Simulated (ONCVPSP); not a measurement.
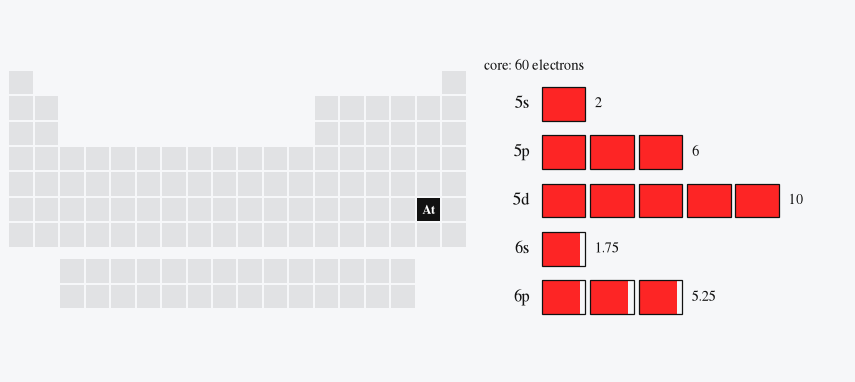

*Left, the place of astatine in the periodic table; right, the valence shells of the reference configuration: a box for each of the 2l + 1 orbitals, shaded by the share of the shell that is filled, with the electron count at the right.*

At: pseudopotential generation

- system: astatine (At, Z = 85), core [Kr] 4d10 4f14, reference valence 5s2 5p6 5d10 6s1.75 6p5.25, valence charge 25.
- method: ONCV potential, LDA (Perdew-Zunger), scalar-relativistic, made with ONCVPSP 4.0.1

### Results in brief

- outcome: generated
- cutoffs needed: 35 Ha and 98 Ha (the cutoffs at which the residual kinetic energy of the hardest occupied pseudo-wave falls to 1 and 0.1 mHa per electron)
- ghost test: no bound ghost flagged; no localised positive-energy state flagged
- largest excitation error: -42 meV (all-electron minus pseudo) for 5s2 5p6 5d9 6s2 6p6, out of 4 test configurations
- rms error of d²Exc/dni dnj: 5.97 mHa without and 3.79 mHa with the model core
- range over which the phases arctan(r R′/R) at the test radius agree within 0.05 rad (a looser test near the poles than one of phase shifts): s: up to about 4.4 Ha; p: over the whole range computed; d: over the whole range computed; f: not judged, local potential alone
- hardware: 1 CPU thread, shared host
- wall time: 4.1 s

### Input file
```
# ATOM AND REFERENCE CONFIGURATION
# atsym  z   nc   nv     iexc    psfile
  At 85.00   10    5        3      upf
#
#   n    l    f
    1    0    2.00
    2    0    2.00
    2    1    6.00
    3    0    2.00
    3    1    6.00
    3    2   10.00
    4    0    2.00
    4    1    6.00
    4    2   10.00
    4    3   14.00
    5    0    2.00
    5    1    6.00
    5    2   10.00
    6    0    1.75
    6    1    5.25
#
# PSEUDOPOTENTIAL AND OPTIMIZATION
# lmax
    2
#
#   l,   rc,      ep,       ncon, nbas, qcut
    0    1.45    0.00    4    9   10.10
    1    1.60    0.00    4    7    7.20
    2    1.15    0.00    4    7    8.30
#
# LOCAL POTENTIAL
# lloc, lpopt,  rc(5),   dvloc0
    2    5    1.15    0.00
#
# VANDERBILT-KLEINMAN-BYLANDER PROJECTORs
# l, nproj, debl
    0    2    1.00
    1    2    0.70
    2    0    2.00
#
# MODEL CORE CHARGE
# icmod, fcfact, rcfact
    3    5.75    1.75
#
# LOG DERIVATIVE ANALYSIS
# epsh1, epsh2, depsh
   -8.00    5.00    0.04
#
# OUTPUT GRID
# rlmax, drl
    6.00    0.01
#
# TEST CONFIGURATIONS
# ncnf
    4
# nvcnf
#   n    l    f
    5
    5    0    2.00
    5    1    6.00
    5    2   10.00
    6    0    2.00
    6    1    5.00
#
    5
    5    0    2.00
    5    1    6.00
    5    2   10.00
    6    0    2.00
    6    1    4.00
#
    5
    5    0    2.00
    5    1    6.00
    5    2   10.00
    6    0    2.00
    6    1    3.00
#
    5
    5    0    2.00
    5    1    6.00
    5    2    9.00
    6    0    2.00
    6    1    6.00
#
```

Command:
```bash
oncvpsp.x < At.dat > At.out
```

### Output (extracts)
```
ONCVPSP  (Optimized Norm-Conservinng Vanderbilt PSeudopotential)
scalar-relativistic version 4.0.1

#   n    l    f        energy (Ha)
    1    0    2.00    -3.5232093E+03
    2    0    2.00    -6.3877921E+02
    2    1    6.00    -5.4331552E+02
    3    0    2.00    -1.5585382E+02
    3    1    6.00    -1.2878366E+02
    3    2   10.00    -1.0244235E+02
    4    0    2.00    -3.6690334E+01
    4    1    6.00    -2.7826152E+01
    4    2   10.00    -1.7968813E+01
    4    3   14.00    -7.1767136E+00
    5    0    2.00    -6.8778160E+00
    5    1    6.00    -4.3115265E+00
    5    2   10.00    -1.4745731E+00
    6    0    1.75    -7.3157712E-01
    6    1    5.25    -2.5760155E-01

Reference configufation results
  iterations    24
  all-electron total energy (Ha)   -2.28558489D+04

Begin loop to  construct optimized pseudo wave functions
and semi-local pseudopoentials for all angular momenta

Calculating optimized projector #   1

 for l=   0

    Fraction of norm inside rc  0.987099
    Optimizing pswf for qcut=  10.10 a_B^-1,  ecut=  51.03 Ha
    Residual kinetic energy error=  1.12D-07 Ha

    Energy error per electron        Cutoff
         Ha          eV             Ha
         0.01000     0.27211       26.17
         0.00100     0.02721       33.44
         0.00010     0.00272       39.29
         0.00001     0.00027       43.71

Calculating optimized projector #   2

 for l=   0

    Fraction of norm inside rc  0.207240
    Optimizing pswf for qcut=  10.10 a_B^-1,  ecut=  51.03 Ha
    Residual kinetic energy error=  8.41D-07 Ha

    Energy error per electron        Cutoff
         Ha          eV             Ha
         0.01000     0.27211       26.56
         0.00100     0.02721       34.97
         0.00010     0.00272       41.24
         0.00001     0.00027       46.10

Calculating optimized projector #   1

 for l=   1

    Fraction of norm inside rc  0.979022
    Optimizing pswf for qcut=   7.19 a_B^-1,  ecut=  25.87 Ha
    Residual kinetic energy error=  3.38D-05 Ha

    Energy error per electron        Cutoff
         Ha          eV             Ha
         0.01000     0.27211       17.45
         0.00100     0.02721       21.31
         0.00010     0.00272       24.39
         0.00001     0.00027       34.88

Calculating optimized projector #   2

 for l=   1

    Fraction of norm inside rc  0.108862
    Optimizing pswf for qcut=   7.19 a_B^-1,  ecut=  25.87 Ha
    Residual kinetic energy error=  2.33D-05 Ha

    Energy error per electron        Cutoff
         Ha          eV             Ha
         0.01000     0.27211       14.53
         0.00100     0.02721       18.73
         0.00010     0.00272       22.21
         0.00001     0.00027       53.26

Calculating optimized projector #   1

 for l=   2

    Fraction of norm inside rc  0.579472
    Optimizing pswf for qcut=   8.29 a_B^-1,  ecut=  34.34 Ha
    Residual kinetic energy error=  2.97D-04 Ha

    Energy error per electron        Cutoff
         Ha          eV             Ha
         0.01000     0.27211       23.60
         0.00100     0.02721       29.12
         0.00010     0.00272       98.22
         0.00001     0.00027      130.41

Construct Vanderbilt / Kleinmman-Bylander projectors

B matrix Hermiticity error, ll=   0
   1   2    2.0408E-03

  Orthonormal projector coefficients  6.1854E+00 -3.2496E+00

B matrix Hermiticity error, ll=   1
   1   2    8.4857E-04

  Orthonormal projector coefficients  4.8288E+00  9.9995E-01

Model core correction analysis
  based on d2Exc/dn_idn_j

d2excae - all-electron derivatives

   -2.913015D-02   -2.585057D-02   -1.792669D-02   -3.199738D-03
   -1.694737D-03
   -2.585060D-02   -2.541447D-02   -2.030474D-02   -4.356888D-03
   -1.970750D-03
   -1.792673D-02   -2.030476D-02   -2.043204D-02   -8.754500D-03
   -4.015267D-03
   -3.199828D-03   -4.357124D-03   -8.755221D-03   -1.950624D-02
   -1.501342D-02
   -1.694752D-03   -1.970752D-03   -4.015211D-03   -1.501268D-02
   -1.722052D-02

d2excps - pseudofunction derivatives with no core correction

   -4.936149D-02   -3.812864D-02   -2.250043D-02   -5.980798D-03
   -2.953006D-03
   -3.812947D-02   -3.392095D-02   -2.426398D-02   -5.964786D-03
   -2.798953D-03
   -2.250076D-02   -2.426409D-02   -2.346962D-02   -9.262151D-03
   -4.302261D-03
   -5.981286D-03   -5.965087D-03   -9.262916D-03   -1.992275D-02
   -1.519168D-02
   -2.953161D-03   -2.798986D-03   -4.302208D-03   -1.519092D-02
   -1.730245D-02

rms 2nd derivative error    5.972311E-03

rmatch, rhocmatch    0.6647   38.7736

Teter function model core charge with specified parameters

d2excps - pseudofunction derivatives with core correction

   -2.132333D-02   -1.852336D-02   -1.265695D-02   -2.801273D-03
   -1.371094D-03
   -1.852337D-02   -1.806500D-02   -1.477286D-02   -3.839704D-03
   -1.670738D-03
   -1.265699D-02   -1.477299D-02   -1.615252D-02   -8.049841D-03
   -3.738486D-03
   -2.801314D-03   -3.839821D-03   -8.049377D-03   -1.920208D-02
   -1.492625D-02
   -1.371095D-03   -1.670732D-03   -3.738080D-03   -1.492575D-02
   -1.717615D-02

rms 2nd derivative error    3.794176E-03

Pseudoatom total energy -267.161553

Diagnostic tests using Vanderbilt-Kleinman-Bylander pseudopotentials
  1 or more projectors used as specified by nproj input data

   l    rcore       rmatch      e in        delta e   norm test  slope test

   0   1.4553219   1.4995086  -6.8778160  -0.0000927   1.0015928   1.0015364
   0   1.4553219   1.4995086  -0.7315771  -0.0000559   0.9997485   0.9999753

   1   1.6014993   1.6501243  -4.3115265   0.0000148   1.0002317   1.0002153
   1   1.6014993   1.6501243  -0.2576016   0.0000127   1.0000844   1.0000509

   2   1.1524917   1.1874838  -1.4745731  -0.0000189   1.0000006   1.0000348

 Testing for bound ghosts
   n   l    E NL Schr. Eq   E Basis Diag.   E Cutoff

   1   0       -6.877909       -6.877908    166.44
   2   0       -0.731633       -0.722200    166.44

   2   1       -4.311512       -4.311439     87.99
   3   1       -0.257589       -0.225956     87.99

 Testing for highly-localized positive-energy ghosts
       l    <radius>/rc     E Basis Diag.   E Cutoff

Test configuration 0

   n   l     f        eae           eps        diff
   1   0  2.0000-3523.20931859
   2   0  2.0000 -638.77920916
   2   1  6.0000 -543.31552163
   3   0  2.0000 -155.85382110
   3   1  6.0000 -128.78366220
   3   2 10.0000 -102.44235481
   4   0  2.0000  -36.69033443
   4   1  6.0000  -27.82615150
   4   2 10.0000  -17.96881317
   4   3 14.0000   -7.17671363
   5   0  2.0000   -6.87781601   -6.87790875   -9.27D-05
   5   1  6.0000   -4.31152652   -4.31151173    1.48D-05
   5   2 10.0000   -1.47457308   -1.47459195   -1.89D-05
   6   0  1.7500   -0.73157712   -0.73163302   -5.59D-05
   6   1  5.2500   -0.25760155   -0.25758882    1.27D-05

    Total energies and differences
      AE_ref= -2.28558489D+04  AE_tst= -2.28558489D+04  dif=  0.00D+00
      PS_ref= -2.67161553D+02  PS_tst= -2.67161553D+02  dif= -1.36D-12
      PSP excitation error=  1.36D-12

Test configuration 1

   n   l     f        eae           eps        diff
   1   0  2.0000-3523.19322160
   2   0  2.0000 -638.76334912
   2   1  6.0000 -543.29970574
   3   0  2.0000 -155.83782886
   3   1  6.0000 -128.76767839
   3   2 10.0000 -102.42638878
   4   0  2.0000  -36.67433456
   4   1  6.0000  -27.81016782
   4   2 10.0000  -17.95285017
   4   3 14.0000   -7.16076145
   5   0  2.0000   -6.86222003   -6.86218467    3.54D-05
   5   1  6.0000   -4.29615704   -4.29616135   -4.31D-06
   5   2 10.0000   -1.46021019   -1.46029339   -8.32D-05
   6   0  2.0000   -0.72260776   -0.72262570   -1.79D-05
   6   1  5.0000   -0.25188985   -0.25187861    1.12D-05

    Total energies and differences
      AE_ref= -2.28558489D+04  AE_tst= -2.28559670D+04  dif= -1.18D-01
      PS_ref= -2.67161553D+02  PS_tst= -2.67279653D+02  dif= -1.18D-01
      PSP excitation error=  3.06D-05

Test configuration 2

   n   l     f        eae           eps        diff
   1   0  2.0000-3523.52804257
   2   0  2.0000 -639.09708570
   2   1  6.0000 -543.63353581
   3   0  2.0000 -156.17116403
   3   1  6.0000 -129.10102029
   3   2 10.0000 -102.75970745
   4   0  2.0000  -37.00735917
   4   1  6.0000  -28.14315286
   4   2 10.0000  -18.28578227
   4   3 14.0000   -7.49363956
   5   0  2.0000   -7.19413890   -7.19450697   -3.68D-04
   5   1  6.0000   -4.62771865   -4.62791726   -1.99D-04
   5   2 10.0000   -1.79013056   -1.79015572   -2.52D-05
   6   0  2.0000   -1.03575188   -1.03578010   -2.82D-05
   6   1  4.0000   -0.54015678   -0.54015708   -3.03D-07

    Total energies and differences
      AE_ref= -2.28558489D+04  AE_tst= -2.28555741D+04  dif=  2.75D-01
      PS_ref= -2.67161553D+02  PS_tst= -2.66886532D+02  dif=  2.75D-01
      PSP excitation error= -1.56D-04

Test configuration 3

   n   l     f        eae           eps        diff
   1   0  2.0000-3523.90798984
   2   0  2.0000 -639.47507705
   2   1  6.0000 -544.01168931
   3   0  2.0000 -156.54837397
   3   1  6.0000 -129.47823979
   3   2 10.0000 -103.13689698
   4   0  2.0000  -37.38393222
   4   1  6.0000  -28.51964292
   4   2 10.0000  -18.66216836
   4   3 14.0000   -7.86991801
   5   0  2.0000   -7.56846111   -7.56960381   -1.14D-03
   5   1  6.0000   -5.00129000   -5.00187143   -5.81D-04
   5   2 10.0000   -2.16071804   -2.16066269    5.53D-05
   6   0  2.0000   -1.38174682   -1.38183110   -8.43D-05
   6   1  3.0000   -0.85861051   -0.85865613   -4.56D-05

    Total energies and differences
      AE_ref= -2.28558489D+04  AE_tst= -2.28548772D+04  dif=  9.72D-01
      PS_ref= -2.67161553D+02  PS_tst= -2.66189323D+02  dif=  9.72D-01
      PSP excitation error= -5.27D-04

Test configuration 4

   n   l     f        eae           eps        diff
   1   0  2.0000-3523.43991550
   2   0  2.0000 -639.01986133
   2   1  6.0000 -543.55589082
   3   0  2.0000 -156.08781499
   3   1  6.0000 -129.01752139
   3   2 10.0000 -102.67792698
   4   0  2.0000  -36.91801979
   4   1  6.0000  -28.05308241
   4   2 10.0000  -18.19537536
   4   3 14.0000   -7.40217242
   5   0  2.0000   -7.08048840   -7.07846124    2.03D-03
   5   1  6.0000   -4.50001606   -4.50105418   -1.04D-03
   5   2  9.0000   -1.63034812   -1.63209889   -1.75D-03
   6   0  2.0000   -0.79176306   -0.79147951    2.84D-04
   6   1  6.0000   -0.28712027   -0.28705314    6.71D-05

    Total energies and differences
      AE_ref= -2.28558489D+04  AE_tst= -2.28546918D+04  dif=  1.16D+00
      PS_ref= -2.67161553D+02  PS_tst= -2.66002890D+02  dif=  1.16D+00
      PSP excitation error= -1.54D-03
```

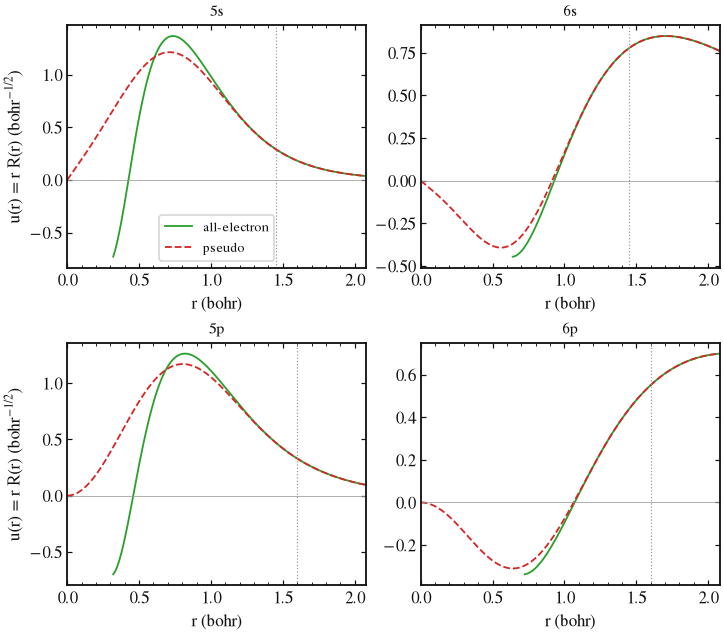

*All-electron valence functions (solid) with their pseudo partners (dashed). Dotted lines mark the matching radii. The innermost oscillations of some all-electron curves aren't drawn.*

Pseudo-waves: 5s has no node; 6s has a node at about 0.9 bohr; 5p has no node; 6p has a node at about 1.1 bohr. A node in 6s and 6p is expected, since a lower shell of the same l is also in the valence and the two must stay orthogonal.

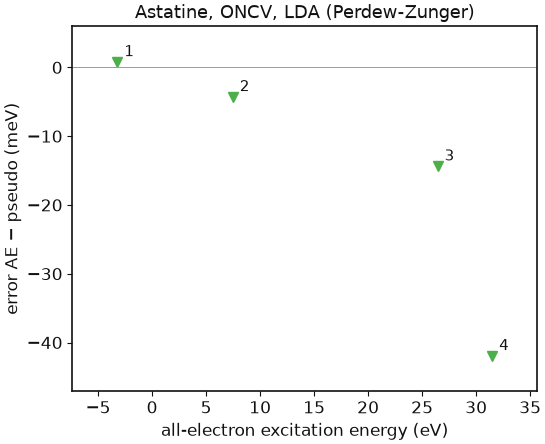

*Errors, all-electron minus pseudo, of the energies of valence configurations relative to the unpolarised reference 5s2 5p6 5d10 6s1.75 6p5.25. Points: 1 = 5s2 5p6 5d10 6s2 6p5; 2 = 5s2 5p6 5d10 6s2 6p4; 3 = 5s2 5p6 5d10 6s2 6p3; 4 = 5s2 5p6 5d9 6s2 6p6.*

- Worst configuration: 5s2 5p6 5d9 6s2 6p6 (neutral): the error is -42 meV on an all-electron energy of +31.49 eV relative to the reference, or 0.13 %.
- Errors in meV: 5s2 5p6 5d10 6s2 6p5: +0.8; 5s2 5p6 5d10 6s2 6p4: -4.2; 5s2 5p6 5d10 6s2 6p3: -14; 5s2 5p6 5d9 6s2 6p6: -42.
- Configurations within 10 meV and within 50 meV: 2 and 4 of 4.

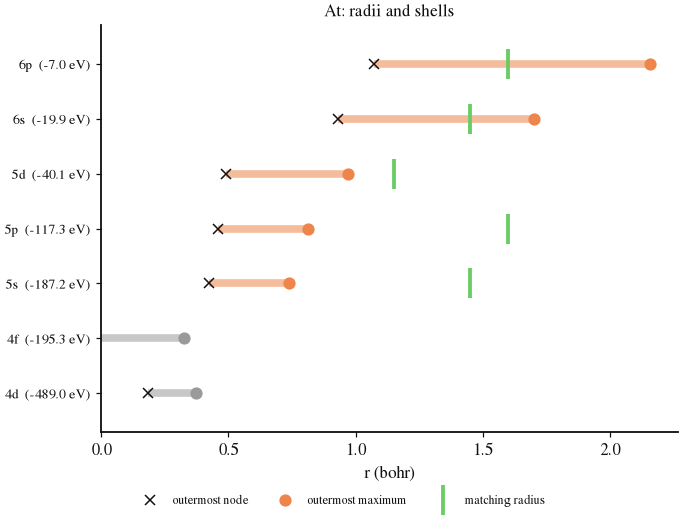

*Outer shells of the all-electron reference atom: each bar runs from the outermost node (or the nucleus) to the outermost maximum of u(r); the tick is the radius chosen for the pseudo-wave. Shells without a tick have no pseudo-wave of their own. Levels, nodes and maxima are from ld1.x, scalar-relativistic.*

- Radii against the shells: 5s: 1.45 bohr, outside the maximum; 5p: 1.60 bohr, outside the maximum; 5d: 1.15 bohr, outside the maximum; 6s: 1.45 bohr, between node and maximum; 6p: 1.60 bohr, between node and maximum.

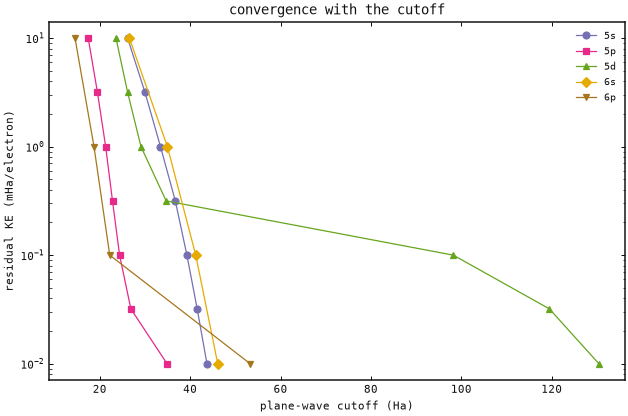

*Residual kinetic energy of the pseudo-waves (the first of each channel, and further valence shells) beyond the plane-wave cutoff, as the generator prints it.*

- Cutoffs for the occupied states: 35 Ha for 1 mHa and 98 Ha for 0.1 mHa per electron. The first is set by 6s.
- Cutoffs for 1 mHa per electron: 6s: 35 Ha; 5s: 33 Ha; 5d: 29 Ha; 5p: 21 Ha; 6p: 19 Ha.
